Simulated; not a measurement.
C₃H₇N: single-point calculation

C₃H₇N, SMILES CN.C#C, computed with RPA (PBE)/def2-SVPD, RKS.

The geometry comes from this level: GFN2-xTB.

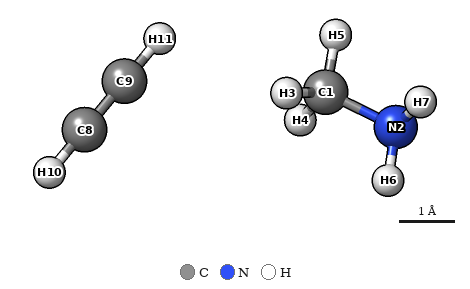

*The structure (ball-and-stick view, seen at a tilt; atoms are numbered from 1 in the order of the input).*

Bond lengths as drawn: C–C 1.19 Å, C–H 1.05 to 1.10 Å, C–N 1.45 Å and H–N 1.01 Å.

The input
```yaml
basis:
  gaussian:
    orbitals: def2-SVPD
crystal:
  periodic: [false, false, false]
  atoms:
    - {symbol: C, position_ang: [0.338540, 1.131140, -0.320720]}
    - {symbol: "N", position_ang: [1.593360, 1.857700, -0.409470]}
    - {symbol: H, position_ang: [0.232550, 0.519140, 0.586770]}
    - {symbol: H, position_ang: [0.256300, 0.475010, -1.186910]}
    - {symbol: H, position_ang: [-0.478900, 1.851510, -0.352610]}
    - {symbol: H, position_ang: [2.373750, 1.209300, -0.394750]}
    - {symbol: H, position_ang: [1.696040, 2.477760, 0.387340]}
    - {symbol: C, position_ang: [-1.288340, -2.926560, 0.532050]}
    - {symbol: C, position_ang: [-1.718940, -1.834290, 0.315250]}
    - {symbol: H, position_ang: [-0.909370, -3.887480, 0.719560]}
    - {symbol: H, position_ang: [-2.094990, -0.873230, 0.123490]}
correlation:
  method: rpa
  frozen_orbitals: {C: 1, H: 0, "N": 1}
hamiltonian:
  xc: pbe
```

Hardware: 1 thread of Intel Xeon @ 2.70GHz, 189 GiB of memory available, shared host.

Launch command:
```bash
dft run in.yaml --threads 1 --pin off --max-ram 2610MiB --events-out events.jsonl --progress --plain --runs-dir runs
```

What the program printed
```
Functional definition: PBE
  name "PBE"
  parameter kappa = 0.804
  parameter beta = 0.06672455060314922
  exchange = pbe_x(kappa = kappa, mu = beta*pi^2/3)
  correlation = pbe_c(beta = beta)
1357 factors; integrals over basis functions are off by at most 9.5e-4 eV
mean field evaluation 1: about -4690.4388 eV, gradient 7.1e1 eV
mean field evaluation 2: about -4690.4277 eV, gradient 7.1e1 eV
mean field evaluation 4: about -4702.3541 eV, gradient 1.6e1 eV
mean field evaluation 8: about -4702.9323 eV, gradient 4.6e-1 eV
mean field evaluation 16: about -4702.9319 eV, gradient 3.8e-5 eV
mean field -4702.93190343 eV, -172.8295596893 hartree, gradient 8.2e-6 eV, S^2 0.000000; 1 other end points of the search recorded, 0 dependent functions left out
4 core orbitals not correlated: weight in the atoms' cores, before any rotation towards them, 1.000 or more for the frozen orbitals, at most 0.000 for the correlated occupied ones
reference -4677.33425394 eV, -171.8888634211 hartree; 12, 12 occupied and 120, 120 virtual orbitals, 1357 factors
Total energy: -4704.44604678 eV, -172.8852034311 hartree
```

Summary

```json
{"quantity": "outcome", "value": "converged"}
{"quantity": "total energy", "value": "−172.885203 hartree"}
{"quantity": "SCF energy", "value": "−172.829561 hartree"}
{"quantity": "correlation energy", "value": "−0.996340 hartree"}
{"quantity": "basis functions", "value": "136"}
{"quantity": "SCF solution under orbital rotations", "value": "stable"}
{"quantity": "wall time", "value": "9 s"}
{"quantity": "peak memory", "value": "0.26 GiB"}
```
